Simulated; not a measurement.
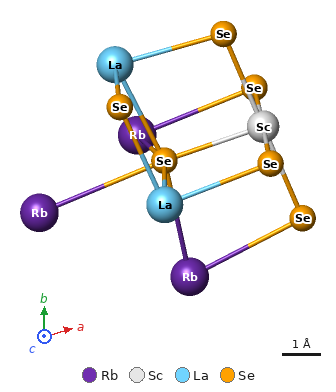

Starting structure of a defect cell of composition Rb7La6ScSe14 (cell charge −1). Style: ball-and-stick. Shown: the atoms within 4.2 Å of the atom that moves most (axes of the cell of the calculation), along the c axis.

Atoms near the defect were shaken at random by about 0.05 Å in each direction, so part of the fall in energy undoes that.

Method: DFT PBEsol, scalar-relativistic, plane waves, PAW.

The input:
```yaml
crystal:
  lattice:
    - [6.6180252544, 1.2736395524, 7.8313128591]
    - [-4.4120168363, 5.0945582146, 7.8313128599]
    - [-2.2060084181, -6.3681977719, 7.8313128575]
  atoms:
    - { symbol: Rb, position: [0.4998601229, 0.4998482026, 0.5007366911] }
    - { symbol: Rb, position: [0.7899646345, 0.639678035, 0.0704847633] }
    - { symbol: Rb, position: [0.6397054734, 0.0697072208, 0.7908175836] }
    - { symbol: Rb, position: [0.930045844, 0.2097260553, 0.3608749245] }
    - { symbol: Rb, position: [0.0696582365, 0.7900296326, 0.6405300492] }
    - { symbol: Rb, position: [0.3600683143, 0.9300618369, 0.2105250733] }
    - { symbol: Rb, position: [0.2097252683, 0.3600365046, 0.9308838469] }
    - { symbol: Sc, position: [0.9996974536, -0.0019421375, 0.0023136576], spin: 0.143 }
    - { symbol: La, position: [0.2811465523, 0.1425223382, 0.5771193625] }
    - { symbol: La, position: [0.1424650536, 0.5762312583, 0.2820256565] }
    - { symbol: La, position: [0.4234298972, 0.7185828399, 0.8580623871] }
    - { symbol: La, position: [0.5762427433, 0.2811477847, 0.1434151452] }
    - { symbol: La, position: [0.8572377664, 0.4234550468, 0.7193589213] }
    - { symbol: La, position: [0.7185497954, 0.8572069056, 0.4242930973] }
    - { symbol: Se, position: [0.2664993916, 0.2664783791, 0.2673218784] }
    - { symbol: Se, position: [0.5486618326, 0.4098594152, 0.8399436859] }
    - { symbol: Se, position: [0.4098307418, 0.8390659254, 0.5494660026] }
    - { symbol: Se, position: [0.7175648604, 0.9790845403, 0.1145281441], spin: 0.143 }
    - { symbol: Se, position: [0.839007656, 0.5486405395, 0.4106448381] }
    - { symbol: Se, position: [0.1127226136, 0.7151752017, 0.9785394733], spin: 0.143 }
    - { symbol: Se, position: [0.9749534837, 0.1118191053, 0.7200094682], spin: 0.143 }
    - { symbol: Se, position: [0.73322432, 0.73323422, 0.7340183532] }
    - { symbol: Se, position: [0.0210184348, 0.8902905606, 0.282382096], spin: 0.143 }
    - { symbol: Se, position: [0.8866896419, 0.2832383188, 0.0229774551], spin: 0.143 }
    - { symbol: Se, position: [0.1606867271, 0.4511130411, 0.5907239111] }
    - { symbol: Se, position: [0.2851400458, 0.0203089359, 0.889950433], spin: 0.143 }
    - { symbol: Se, position: [0.5899057249, 0.1606419882, 0.4519601124] }
    - { symbol: Se, position: [0.4510494637, 0.5898728316, 0.1615215129] }
  host:
    lattice:
      - [2.2060084181, 1.2736395524, 7.8313128591]
      - [-2.2060084181, 1.2736395524, 7.8313128591]
      - [0.0, -2.5472791097, 7.8313128583]
    atoms:
      - { symbol: Rb, position: [0.5, 0.5, 0.5] }
      - { symbol: La, position: [0.0, 0.0, 0.0] }
      - { symbol: Se, position: [0.2656841871, 0.2656841871, 0.2656841871] }
      - { symbol: Se, position: [0.7343158129, 0.7343158129, 0.7343158129] }
total_charge: -1
basis:
  ecutwfc: 420
  xc_grid: 2
kpoints:
  mp_grid: { grid: [2, 2, 2], shift: [0.5, 0.5, 0.5] }
hamiltonian:
  xc: pbesol
scf:
  occupations: { method: gaussian, width: 0.02 }
  lower_state_search: "off"
output:
  forces: true
  stress: false
  eigenvalues: true
  populations: true
  charged_corrections:
    defect_position: [1.0, 0.0, 0.0]
    epsilon: [[14.6887, 0.0, 0.0], [0.0, 14.6887, 0.0], [0.0, 0.0, 8.2381]]
  write_density: true
  write_potential: true
  elf: true
  volumetric_format: npy
magnetization:
  spin_polarized: true
relax:
  adjacent_minimum: "off"
  f_tol: 0.03
  max_steps: 40
```

Run as
```bash
dft run input.yaml --threads 8 --pin off --max-ram 14336MiB --backend cpu --events-out ev --progress --plain --runs-dir out
```

### Predict the outcome.

Se18 moves most: 0.053 Å along [−3 −1 −1]. By element the largest moves are Se 0.053 Å, Sc 0.019 Å, Rb 0.011 Å, La 0.005 Å. The cell stays as it was. Near-neighbour distances that change, for instance: Sc8–Se23 2.759 → 2.820 Å, Rb6–Se18 3.636 → 3.583 Å, Sc8–Se18 2.772 → 2.820 Å, Rb2–Se24 3.618 → 3.583 Å. Over 2 geometry steps the energy falls by 36.9 meV per cell of the calculation. Largest force component: 0.26 eV/Å at the start, 0.0052 eV/Å at the end. Cost: 3 min on 8 threads of Arm Neoverse V2, on a shared host, peak memory 6.7 GiB.

Step by step:

```json
{"step": "0", "E − E(0), meV/atom": "0.00", "largest force component, eV/Å": "0.2617"}
{"step": "1", "E − E(0), meV/atom": "-1.03", "largest force component, eV/Å": "0.0861"}
{"step": "2", "E − E(0), meV/atom": "-1.32", "largest force component, eV/Å": "0.0052"}
```

The structure at the end:

```xyz
28
Lattice="6.6180 1.2736 7.8313 -4.4120 5.0946 7.8313 -2.2060 -6.3682 7.8313" Properties=species:S:1:pos:R:3 pbc="T T T"
Rb   -0.0028   -0.0067   11.7512
Rb    2.2553    3.8136   11.7433
Rb    2.1769   -3.8728   11.7436
Rb    4.4363   -0.0531   11.7594
Rb   -4.4394    0.0379   11.7437
Rb   -2.1825    3.8596   11.7582
Rb   -2.2612   -3.8270   11.7596
Sc    2.2033    6.3614   15.6670
La   -0.0378   -2.5925    7.8379
La   -2.2238    1.3165    7.8373
La   -2.2597   -1.2686   15.6649
La    2.2548    1.2554    7.8380
La    2.2190   -1.3310   15.6645
La    0.0335    2.5790   15.6646
Se   -0.0026   -0.0071    6.2497
Se   -0.0268   -2.5612   14.0572
Se   -2.2019    1.2914   14.0573
Se    0.1586    5.1688   14.1344
Se    2.2212    1.2488   14.0568
Se   -4.5656   -2.4551   14.1353
Se    4.3994   -2.7350   14.1350
Se   -0.0025   -0.0065   17.2530
Se   -4.4041    2.7201    9.3677
Se    4.5606    2.4415    9.3683
Se   -2.2263   -1.2632    9.4447
Se   -0.1639   -5.1822    9.3675
Se    2.1973   -1.3045    9.4453
Se    0.0213    2.5471    9.4451
```

After the run, drawn alike:

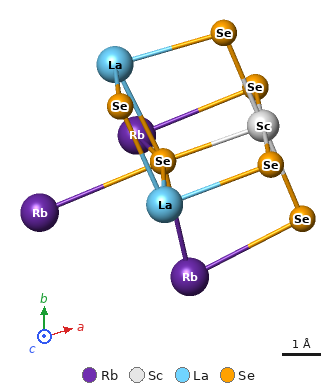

Limits of the set-up: the cell is charged, on a uniform background, and energies carry no finite-size correction.
